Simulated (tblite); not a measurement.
# Run report: CH₃FOZn, geometry relaxation

The run: geometry relaxation of CH₃FOZn. Method and program: GFN2-xTB, R-SCC (tblite 0.8.0).

The geometry comes from this level: GFN2-xTB.

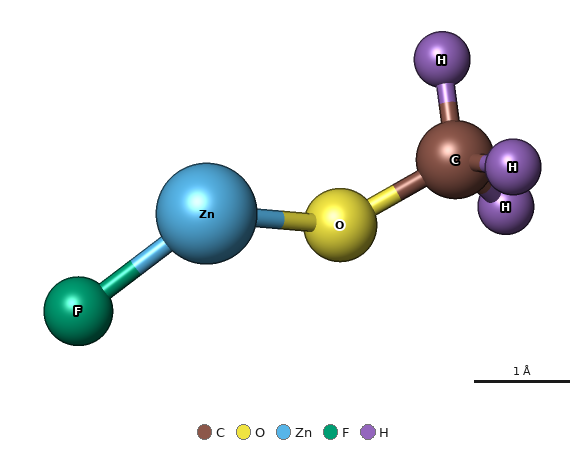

*The structure as given in the input (ball-and-stick view, seen at a tilt). Sticks mark near contacts.*

Bond lengths as drawn: C–H 1.09 to 1.10 Å, C–O 1.40 Å, F–Zn 1.70 Å and O–Zn 1.74 Å.

### Input file (job.py)
```python
# GFN2-xTB geometry optimisation
import json
import numpy as np
from tblite.interface import Calculator
from tblite.interface import symbols_to_numbers
from scipy.optimize import minimize

symbols = list(map(str, np.loadtxt("geom.xyz", skiprows=2, usecols=0, dtype=str, ndmin=1)))
numbers = np.array(symbols_to_numbers(symbols))
positions = np.loadtxt("geom.xyz", skiprows=2, usecols=(1, 2, 3), ndmin=2) / 0.52917721

tb = Calculator("GFN2-xTB", numbers, positions, charge=0, uhf=0)
tb.set("verbosity", 0)
tb.set("accuracy", 0.01)
last, frames, energies, grads = [None], [], [], []

def fun(x):
    tb.update(x.reshape(-1, 3))
    last[0] = tb.singlepoint(last[0])
    return float(last[0].get('energy')), last[0].get('gradient').ravel()

def show(x):
    e, g = fun(x)
    frames.append(x.reshape(-1, 3).tolist())
    energies.append(e)
    grads.append(g.reshape(-1, 3).tolist())
    print(f"{len(energies) - 1:4d} {e:16.9f} {np.abs(g).max():12.3e} {np.linalg.norm(g):12.3e}")

print("step      energy/Eh       max grad     grad norm")
show(positions.ravel())
opt = minimize(fun, positions.ravel(), jac=True, method="BFGS", callback=show, options={"gtol": 3e-05, "maxiter": 500})
print("converged:", opt.success, "-", opt.message)
fun(opt.x)
res = last[0]
final = opt.x.reshape(-1, 3)
print("final geometry (angstrom)")
for s, p in zip(symbols, final * 0.529177210903):
    print(f"{s:<2} {p[0]:12.6f} {p[1]:12.6f} {p[2]:12.6f}")
print(f"E(total): {res.get('energy') * 27.211386:.8f} eV")
eps = np.atleast_2d(res.get("orbital-energies")) * 27.211386
occ = np.atleast_2d(res.get("orbital-occupations"))
filled = occ.sum(axis=0) if eps.shape[0] == 1 else occ[0]
homo = np.nonzero(filled > 0.5)[0].max()
print("  MO   occupation   energy/eV")
for i in range(max(0, homo - 4), min(eps.shape[1], homo + 5)):
    print(f"{i + 1:4d} {filled[i]:10.4f} {eps[0, i]:12.4f}")
mu = res.get("dipole") * 2.541746
print(f"dipole: {np.linalg.norm(mu):.4f} D, components " + " ".join(f"{c:.4f}" for c in mu))
q = res.get("charges")
print("Charges:", " ".join(f"{s}{i + 1}={c:+.4f}" for i, (s, c) in enumerate(zip(symbols, q))))
out = {k: np.asarray(res.get(k)).tolist() for k in ("energy", "gradient", "charges", "dipole", "orbital-energies", "orbital-occupations")}
out.update(symbols=symbols, positions=(positions * 0.529177210903).tolist(), final=final.tolist(), frames=frames, step_energies=energies, grads=grads, success=bool(opt.success))
json.dump(out, open("results.json", "w"))
```

### File geom.xyz
```
7

C      0.204080     1.048530     0.031100
O      0.302760    -0.343020    -0.065850
Zn    -0.809060    -1.672370     0.029130
F     -0.343520    -3.300160    -0.147870
H     -0.431450     1.478200    -0.748150
H     -0.149880     1.375400     1.012840
H      1.227060     1.413410    -0.111200
```

Run on 1 thread of Intel Xeon @ 2.50GHz (Skylake/Cascade Lake), 189 GiB of memory available, shared host.

Launched with:
```bash
python job.py
```

### The program's output
```
step      energy/Eh       max grad     grad norm
   0    -13.022614056    3.986e-04    6.188e-04
   1    -13.022614374    2.290e-04    4.253e-04
   2    -13.022614717    1.378e-04    2.295e-04
   3    -13.022614770    8.603e-05    1.831e-04
   4    -13.022614832    7.112e-05    1.303e-04
   5    -13.022614856    6.598e-05    1.280e-04
   6    -13.022614891    6.692e-05    1.266e-04
   7    -13.022614921    5.040e-05    1.261e-04
   8    -13.022614947    5.936e-05    1.280e-04
   9    -13.022614981    6.543e-05    1.411e-04
  10    -13.022615021    6.969e-05    1.568e-04
  11    -13.022615066    6.710e-05    1.652e-04
  12    -13.022615115    7.300e-05    1.659e-04
  13    -13.022615165    6.857e-05    1.661e-04
  14    -13.022615215    8.689e-05    1.659e-04
  15    -13.022615262    9.236e-05    1.599e-04
  16    -13.022615305    7.757e-05    1.429e-04
  17    -13.022615336    6.086e-05    1.096e-04
  18    -13.022615352    3.787e-05    6.525e-05
  19    -13.022615357    1.499e-05    3.438e-05
converged: True - Optimization terminated successfully.
final geometry (angstrom)
C      0.203805     1.048068     0.030921
O      0.299031    -0.343757    -0.068034
Zn    -0.810763    -1.671963     0.029371
F     -0.339773    -3.298504    -0.146704
H     -0.430474     1.480714    -0.747681
H     -0.149535     1.374863     1.012783
H      1.227699     1.410569    -0.110657
E(total): -354.36341320 eV
  MO   occupation   energy/eV
   7     2.0000     -13.7410
   8     2.0000     -13.1202
   9     2.0000     -13.0502
  10     2.0000     -12.2521
  11     2.0000     -12.1131
  12     0.0000      -9.3292
  13     0.0000      -2.7161
  14     0.0000       0.4126
  15     0.0000       2.9929
dipole: 4.6080 D, components -2.1542 4.0300 0.5931
Charges: C1=+0.0373 O2=-0.3148 Zn3=+0.3713 F4=-0.2929 H5=+0.0545 H6=+0.0545 H7=+0.0902
```

### Trajectory as extended XYZ (Å, eV, eV/Å), 20 frames, from step=0 to step=19
```
7
Properties=species:S:1:pos:R:3:forces:R:3 step=0 energy=-354.36338
C     0.2041    1.0485    0.0311   -0.0006   0.0016   0.0024
O     0.3028   -0.3430   -0.0659   -0.0131  -0.0205  -0.0010
Zn   -0.8091   -1.6724    0.0291    0.0095   0.0166  -0.0004
F    -0.3435   -3.3002   -0.1479    0.0029  -0.0025   0.0002
H    -0.4315    1.4782   -0.7481    0.0013   0.0029   0.0020
H    -0.1499    1.3754    1.0128    0.0007   0.0014  -0.0035
H     1.2271    1.4134   -0.1112   -0.0006   0.0003   0.0003
7
Properties=species:S:1:pos:R:3:forces:R:3 step=1 energy=-354.36339
C     0.2041    1.0486    0.0311    0.0002  -0.0031   0.0004
O     0.3026   -0.3432   -0.0659   -0.0110  -0.0112  -0.0006
Zn   -0.8090   -1.6722    0.0291    0.0077   0.0118  -0.0005
F    -0.3435   -3.3002   -0.1479    0.0023  -0.0006   0.0004
H    -0.4314    1.4782   -0.7481    0.0013   0.0024   0.0020
H    -0.1499    1.3754    1.0128    0.0003   0.0012  -0.0022
H     1.2270    1.4134   -0.1112   -0.0008  -0.0006   0.0004
7
Properties=species:S:1:pos:R:3:forces:R:3 step=2 energy=-354.36340
C     0.2041    1.0485    0.0311    0.0001  -0.0071  -0.0016
O     0.3023   -0.3436   -0.0659   -0.0049   0.0046  -0.0004
Zn   -0.8087   -1.6718    0.0291    0.0032   0.0006  -0.0004
F    -0.3434   -3.3002   -0.1479    0.0009   0.0036   0.0009
H    -0.4314    1.4783   -0.7481    0.0014   0.0010   0.0019
H    -0.1499    1.3755    1.0127    0.0000   0.0001  -0.0007
H     1.2270    1.4134   -0.1112   -0.0008  -0.0028   0.0004
7
Properties=species:S:1:pos:R:3:forces:R:3 step=3 energy=-354.36340
C     0.2041    1.0484    0.0311   -0.0004  -0.0043  -0.0009
O     0.3021   -0.3437   -0.0659   -0.0031   0.0044  -0.0007
Zn   -0.8086   -1.6717    0.0291    0.0019  -0.0014  -0.0003
F    -0.3434   -3.3002   -0.1478    0.0008   0.0040   0.0009
H    -0.4314    1.4783   -0.7480    0.0012   0.0008   0.0015
H    -0.1499    1.3755    1.0127    0.0002  -0.0003  -0.0008
H     1.2270    1.4134   -0.1112   -0.0006  -0.0033   0.0003
7
Properties=species:S:1:pos:R:3:forces:R:3 step=4 energy=-354.36340
C     0.2041    1.0482    0.0311   -0.0010   0.0018   0.0004
O     0.3019   -0.3437   -0.0659   -0.0006   0.0009  -0.0013
Zn   -0.8085   -1.6716    0.0291   -0.0001  -0.0028  -0.0001
F    -0.3433   -3.3001   -0.1478    0.0011   0.0036   0.0008
H    -0.4313    1.4784   -0.7480    0.0005   0.0009   0.0004
H    -0.1499    1.3755    1.0127    0.0002  -0.0007  -0.0005
H     1.2270    1.4133   -0.1112    0.0000  -0.0037   0.0002
7
Properties=species:S:1:pos:R:3:forces:R:3 step=5 energy=-354.36340
C     0.2041    1.0482    0.0311   -0.0009   0.0033   0.0007
O     0.3018   -0.3436   -0.0659   -0.0001  -0.0009  -0.0014
Zn   -0.8084   -1.6716    0.0291   -0.0008  -0.0022   0.0000
F    -0.3433   -3.3000   -0.1478    0.0014   0.0026   0.0007
H    -0.4313    1.4784   -0.7479    0.0000   0.0011  -0.0003
H    -0.1499    1.3755    1.0126    0.0000  -0.0006   0.0001
H     1.2270    1.4132   -0.1112    0.0004  -0.0034   0.0001
7
Properties=species:S:1:pos:R:3:forces:R:3 step=6 energy=-354.36340
C     0.2040    1.0482    0.0311   -0.0004   0.0034   0.0005
O     0.3017   -0.3436   -0.0660    0.0002  -0.0024  -0.0015
Zn   -0.8084   -1.6717    0.0291   -0.0018  -0.0006   0.0003
F    -0.3432   -3.2998   -0.1477    0.0019   0.0008   0.0005
H    -0.4313    1.4785   -0.7479   -0.0007   0.0016  -0.0012
H    -0.1498    1.3754    1.0126   -0.0003  -0.0002   0.0012
H     1.2270    1.4130   -0.1111    0.0012  -0.0026   0.0001
7
Properties=species:S:1:pos:R:3:forces:R:3 step=7 energy=-354.36341
C     0.2040    1.0482    0.0311    0.0001   0.0018   0.0000
O     0.3016   -0.3436   -0.0661    0.0000  -0.0022  -0.0013
Zn   -0.8084   -1.6717    0.0291   -0.0026   0.0011   0.0005
F    -0.3432   -3.2996   -0.1477    0.0024  -0.0011   0.0003
H    -0.4312    1.4786   -0.7479   -0.0011   0.0019  -0.0016
H    -0.1498    1.3754    1.0126   -0.0006   0.0001   0.0020
H     1.2270    1.4128   -0.1111    0.0018  -0.0015   0.0001
7
Properties=species:S:1:pos:R:3:forces:R:3 step=8 energy=-354.36341
C     0.2039    1.0482    0.0311    0.0003  -0.0004  -0.0004
O     0.3015   -0.3436   -0.0662   -0.0004  -0.0008  -0.0011
Zn   -0.8084   -1.6718    0.0291   -0.0031   0.0022   0.0006
F    -0.3430   -3.2995   -0.1476    0.0027  -0.0024   0.0002
H    -0.4312    1.4787   -0.7479   -0.0009   0.0018  -0.0013
H    -0.1499    1.3754    1.0126   -0.0006   0.0001   0.0019
H     1.2270    1.4126   -0.1111    0.0019  -0.0006   0.0001
7
Properties=species:S:1:pos:R:3:forces:R:3 step=9 energy=-354.36341
C     0.2039    1.0483    0.0311    0.0005  -0.0026  -0.0008
O     0.3014   -0.3437   -0.0663   -0.0010   0.0014  -0.0008
Zn   -0.8084   -1.6718    0.0291   -0.0034   0.0026   0.0007
F    -0.3428   -3.2994   -0.1476    0.0028  -0.0032   0.0001
H    -0.4312    1.4788   -0.7479   -0.0001   0.0013  -0.0003
H    -0.1499    1.3754    1.0127   -0.0001  -0.0001   0.0009
H     1.2271    1.4123   -0.1111    0.0013   0.0005   0.0002
7
Properties=species:S:1:pos:R:3:forces:R:3 step=10 energy=-354.36341
C     0.2039    1.0483    0.0311    0.0005  -0.0036  -0.0009
O     0.3012   -0.3437   -0.0664   -0.0016   0.0031  -0.0005
Zn   -0.8086   -1.6718    0.0291   -0.0034   0.0021   0.0006
F    -0.3426   -3.2993   -0.1475    0.0026  -0.0031   0.0001
H    -0.4312    1.4790   -0.7479    0.0012   0.0006   0.0011
H    -0.1499    1.3754    1.0128    0.0006  -0.0005  -0.0008
H     1.2272    1.4120   -0.1111    0.0002   0.0014   0.0004
7
Properties=species:S:1:pos:R:3:forces:R:3 step=11 energy=-354.36341
C     0.2038    1.0483    0.0311    0.0005  -0.0028  -0.0006
O     0.3010   -0.3437   -0.0666   -0.0020   0.0034  -0.0004
Zn   -0.8088   -1.6717    0.0291   -0.0032   0.0005   0.0004
F    -0.3422   -3.2992   -0.1474    0.0021  -0.0020   0.0002
H    -0.4312    1.4792   -0.7480    0.0024  -0.0002   0.0024
H    -0.1499    1.3753    1.0128    0.0014  -0.0010  -0.0027
H     1.2273    1.4117   -0.1110   -0.0012   0.0021   0.0006
7
Properties=species:S:1:pos:R:3:forces:R:3 step=12 energy=-354.36341
C     0.2038    1.0482    0.0311    0.0006  -0.0008  -0.0001
O     0.3007   -0.3436   -0.0669   -0.0021   0.0020  -0.0004
Zn   -0.8091   -1.6716    0.0292   -0.0027  -0.0016   0.0002
F    -0.3418   -3.2991   -0.1473    0.0014  -0.0003   0.0004
H    -0.4312    1.4795   -0.7479    0.0031  -0.0006   0.0030
H    -0.1499    1.3753    1.0129    0.0019  -0.0013  -0.0037
H     1.2274    1.4114   -0.1110   -0.0023   0.0026   0.0007
7
Properties=species:S:1:pos:R:3:forces:R:3 step=13 energy=-354.36341
C     0.2038    1.0482    0.0310    0.0008   0.0014   0.0003
O     0.3004   -0.3436   -0.0671   -0.0019  -0.0008  -0.0005
Zn   -0.8094   -1.6716    0.0292   -0.0021  -0.0035  -0.0001
F    -0.3414   -3.2991   -0.1472    0.0007   0.0016   0.0005
H    -0.4311    1.4797   -0.7479    0.0029  -0.0005   0.0024
H    -0.1499    1.3752    1.0129    0.0020  -0.0011  -0.0033
H     1.2275    1.4111   -0.1109   -0.0024   0.0030   0.0007
7
Properties=species:S:1:pos:R:3:forces:R:3 step=14 energy=-354.36341
C     0.2038    1.0482    0.0310    0.0009   0.0023   0.0004
O     0.3001   -0.3435   -0.0673   -0.0015  -0.0035  -0.0006
Zn   -0.8097   -1.6716    0.0293   -0.0013  -0.0045  -0.0003
F    -0.3410   -3.2990   -0.1471    0.0001   0.0028   0.0007
H    -0.4309    1.4800   -0.7478    0.0019   0.0001   0.0008
H    -0.1498    1.3751    1.0128    0.0015  -0.0005  -0.0015
H     1.2276    1.4109   -0.1109   -0.0015   0.0032   0.0005
7
Properties=species:S:1:pos:R:3:forces:R:3 step=15 energy=-354.36341
C     0.2038    1.0481    0.0310    0.0008   0.0016   0.0003
O     0.2998   -0.3435   -0.0675   -0.0011  -0.0047  -0.0006
Zn   -0.8101   -1.6716    0.0293   -0.0006  -0.0041  -0.0004
F    -0.3406   -3.2989   -0.1470   -0.0002   0.0031   0.0007
H    -0.4308    1.4802   -0.7477    0.0004   0.0008  -0.0011
H    -0.1497    1.3750    1.0128    0.0007   0.0002   0.0010
H     1.2276    1.4107   -0.1108    0.0000   0.0032   0.0002
7
Properties=species:S:1:pos:R:3:forces:R:3 step=16 energy=-354.36341
C     0.2038    1.0481    0.0309    0.0004  -0.0003   0.0000
O     0.2994   -0.3436   -0.0678   -0.0007  -0.0040  -0.0005
Zn   -0.8104   -1.6718    0.0294   -0.0001  -0.0025  -0.0004
F    -0.3402   -3.2988   -0.1469   -0.0003   0.0023   0.0006
H    -0.4306    1.4804   -0.7477   -0.0007   0.0012  -0.0024
H    -0.1496    1.3749    1.0127    0.0001   0.0006   0.0029
H     1.2276    1.4106   -0.1107    0.0013   0.0027  -0.0001
7
Properties=species:S:1:pos:R:3:forces:R:3 step=17 energy=-354.36342
C     0.2038    1.0481    0.0309   -0.0001  -0.0018  -0.0003
O     0.2992   -0.3437   -0.0679   -0.0004  -0.0018  -0.0003
Zn   -0.8106   -1.6719    0.0294    0.0001  -0.0006  -0.0004
F    -0.3399   -3.2986   -0.1468   -0.0001   0.0010   0.0004
H    -0.4305    1.4806   -0.7476   -0.0009   0.0010  -0.0025
H    -0.1496    1.3749    1.0127   -0.0001   0.0005   0.0031
H     1.2276    1.4106   -0.1107    0.0015   0.0017  -0.0002
7
Properties=species:S:1:pos:R:3:forces:R:3 step=18 energy=-354.36342
C     0.2038    1.0481    0.0309   -0.0003  -0.0018  -0.0002
O     0.2991   -0.3437   -0.0680   -0.0002   0.0001  -0.0002
Zn   -0.8107   -1.6720    0.0294    0.0001   0.0005  -0.0003
F    -0.3398   -3.2985   -0.1467    0.0000   0.0001   0.0003
H    -0.4305    1.4807   -0.7477   -0.0004   0.0003  -0.0015
H    -0.1495    1.3749    1.0127    0.0001  -0.0001   0.0019
H     1.2277    1.4106   -0.1107    0.0007   0.0008  -0.0001
7
Properties=species:S:1:pos:R:3:forces:R:3 step=19 energy=-354.36342
C     0.2038    1.0481    0.0309   -0.0003  -0.0007   0.0000
O     0.2990   -0.3438   -0.0680   -0.0001   0.0006  -0.0001
Zn   -0.8108   -1.6720    0.0294    0.0000   0.0006  -0.0003
F    -0.3398   -3.2985   -0.1467    0.0000  -0.0001   0.0003
H    -0.4305    1.4807   -0.7477    0.0001  -0.0002  -0.0006
H    -0.1495    1.3749    1.0128    0.0003  -0.0005   0.0008
H     1.2277    1.4106   -0.1107   -0.0001   0.0002   0.0000
```

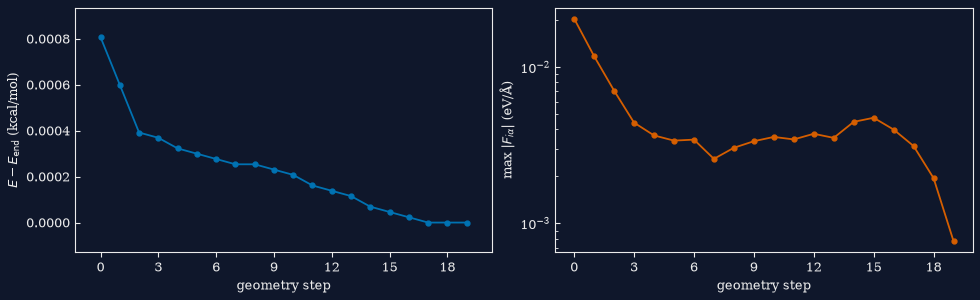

*Progress of the relaxation, step by step (steps are counted from 0).*

The largest moves after the best rigid fit, 0.004 Å, are those of O2 and F4. Largest moves by element: O 0.004 Å, F 0.004 Å, H 0.003 Å, Zn 0.002 Å, C 0.001 Å. Over 19 geometry steps the energy falls by next to nothing (0.0 kcal/mol). Largest force component: 0.021 eV/Å at the start, 0.00077 eV/Å at the end. (Atoms are counted from 1 in the order of the input.)

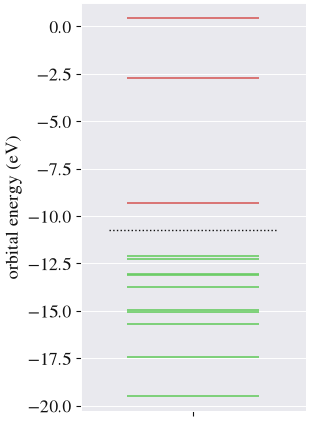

*Orbital energies near the frontier; the dotted line parts filled from empty levels, and levels within 0.02 eV of each other stand side by side.*

Highest filled −12.11 eV, lowest empty −9.33 eV, 2.78 eV apart.

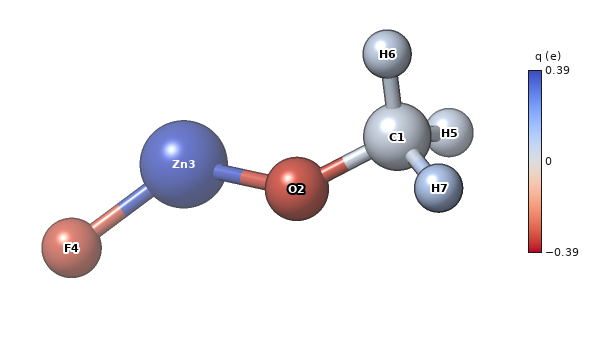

*Mulliken charges, as the colour of each atom (ball-and-stick view, seen at a tilt; atoms are numbered from 1 in the order of the input).*

By element: C +0.04, O −0.31, Zn +0.37, F −0.29 and H +0.05 to +0.09 e.

### Key numbers

```json
{"quantity": "outcome", "value": "converged"}
{"quantity": "total energy", "value": "−13.022615 hartree"}
{"quantity": "basis functions", "value": "19"}
{"quantity": "largest force", "value": "0.001 eV/Å"}
{"quantity": "HOMO", "value": "−12.11 eV"}
{"quantity": "LUMO", "value": "−9.33 eV"}
{"quantity": "dipole moment", "value": "4.61 D"}
{"quantity": "wall time", "value": "1.3 s"}
{"quantity": "peak memory", "value": "0.082 GiB"}
```
